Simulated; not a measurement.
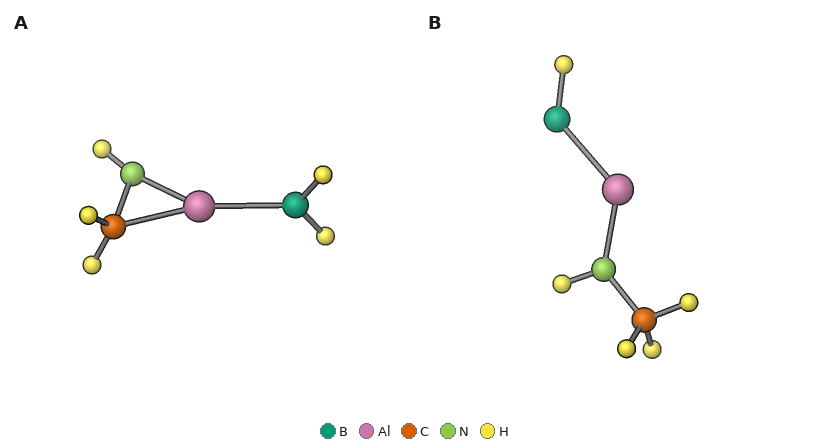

2 stationary structures of one formula. Geometries: PBE0-D4/def2-TZVP. Electronic energies: r2SCAN-D4/def2-TZVPP, without zero-point energy. No frequency run is at hand to confirm each as a minimum. Each is one conformer, not always the lowest.

### Which is lowest in energy, and by how much?

A is lowest; B lies 17.3 kcal/mol above it.

Time and hardware: of two timed runs behind this (r2SCAN-D4/def2-TZVPP), the shorter took 4.4 s of wall time and the longer 5 s, on 2 threads of Arm Neoverse V2. Shared hosts; development build.
